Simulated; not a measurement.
# 64SiO₂–25Y₂O₃–11Al₂O₃ (mol %) glass: a cell of the computed structure

A 64SiO₂–25Y₂O₃–11Al₂O₃ (mol %) glass at 3.57 g/cm³. 164 atoms were held at 5000 K as a melt, then quenched to 300 K at 100 K/ps, with the pair potential of Pedone and co-workers (2006); then Y took the place of Er. After that cell and atoms were relaxed with r²SCAN, which took the density from 3.46 to 3.57 g/cm³. The frame is the periodic cell; solids at its faces reach over the edge.

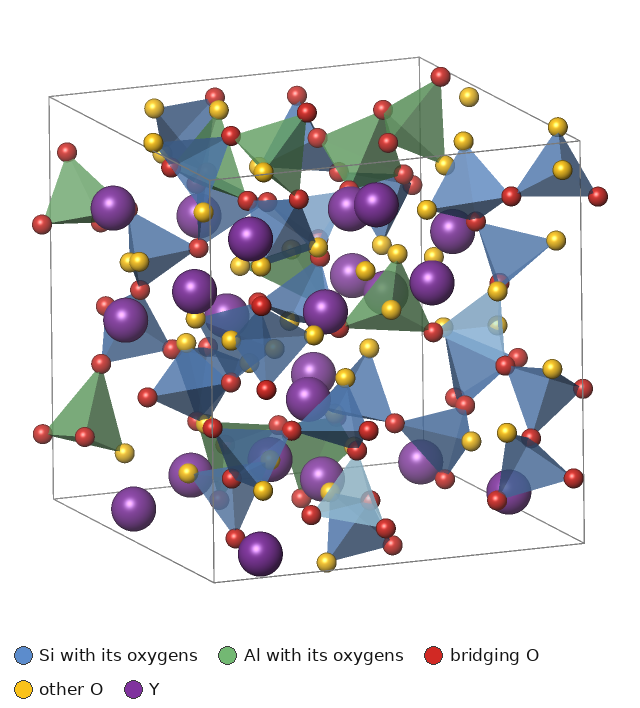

Each solid has a Si or Al atom inside and that atom's oxygens at its corners. 52 of the 104 oxygens (red) bridge: they belong to two or more such atoms. The other 52 (yellow) don't. Neighbouring polyhedra share one corner each, never an edge. From a yellow oxygen the nearest Y is 2.2 Å away on average, from a red one 3.0 Å: Y sits where the network is cut.

Cost of the run (cell relaxation, r2SCAN, Y11Al5Si14O52, 164 atoms, k-mesh 1×1×1, cutoff 500 eV): 59 min of wall time on 4 threads of Arm Neoverse V1, shared host.
